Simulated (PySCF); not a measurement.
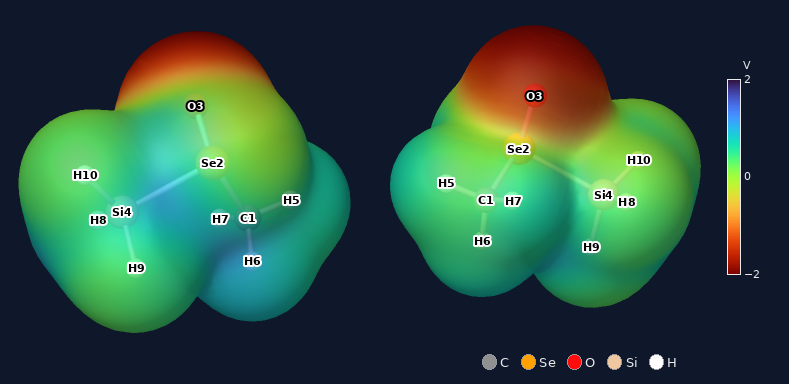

Figure. CH6OSeSi, SMILES `C[Se](=O)[SiH3]`. Electrostatic potential on the surface of electron density 0.001 a.u. (back view left, front view right).

Level of theory: BLYP/def2-SVP (PySCF), at a geometry from GFN2-xTB. No frequency check shows the geometry to be a minimum. GFN2-xTB bond lengths at metals and heavier atoms can be off by up to 0.1 Å and shapes distorted, which carries into these values.

Coordinates in Å:

```
C1      -1.0394   -1.5468    0.3429
Se2     -0.4529    0.2018   -0.3551
O3      -0.8976    1.2469    0.7953
Si4      1.8269   -0.1086    0.1190
H5      -2.1262   -1.5698    0.2701
H6      -0.6026   -2.3513   -0.2402
H7      -0.7453   -1.6059    1.3897
H8       1.9735   -0.4780    1.5268
H9       2.2598   -1.1900   -0.7660
H10      2.4817    1.1586   -0.1927
```

Q: Where are the extremes of the potential on the surface?

A: Highest: 1.19 V, 1.8 Å from H6. Further maxima include 1.03 V, about equally far (2.2 Å) from Si4, H9 and H10; 0.95 V, near Si4 (2.14 Å), H10 (2.18 Å), H9 (2.22 Å) and H8 (2.25 Å). Lowest: −1.95 V, 1.7 Å from O3. Further minima include 0.26 V, 1.5 Å from H9. The surface is sampled at points, so like sites can differ by a few per cent and only the strongest of them is named.

Cost of the run: 46 s on 1 thread of Intel(R) Xeon(R) Processor @ 2.50GHz (Skylake/Cascade Lake), on a shared host, peak memory 0.45 GiB.
